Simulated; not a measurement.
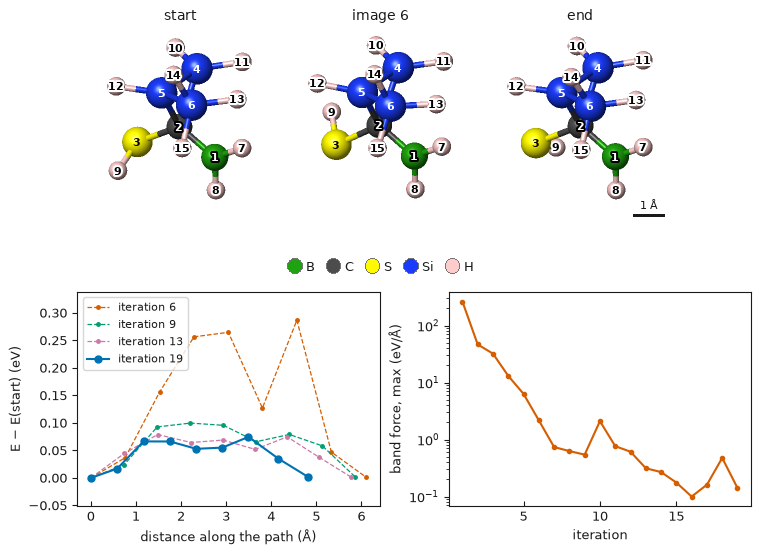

A search for the minimum-energy path of CH9BSSi3 by the nudged elastic band. Images are numbered from 0 (start) to 8 (end). The plot follows the band through its iterations. A ball-and-stick model, seen from a free direction.

Theory: RHF/6-31G. Run with 7 movable images; climbing image; force threshold 0.05 eV/Å; iteration limit 19; starting path through a guess of the saddle point.

> Judge this run.

The result isn't final. The band hadn't converged when the run stopped after 19 iterations. The largest component of the band force went from 270 to 0.14 eV/Å. The barrier read from it is provisional, though the highest image hardly moved in the last two iterations. The first iteration put the highest image at 70.939 eV. The barrier is about 0.075 eV in both directions, with image 6 at the top; the ends have nearly the same energy. The profile has 2 maxima (images 2, 6) with a dip at image 4 (+0.053 eV), which on an unconverged band is provisional.

Run time: the run behind this (15 atoms in its input) lasted 15 min of wall time on one thread of Intel Xeon Platinum 8175M (Skylake/Cascade Lake), with a peak memory of 0.25 GiB. The host was shared, so the time is rough. The program was a development build.
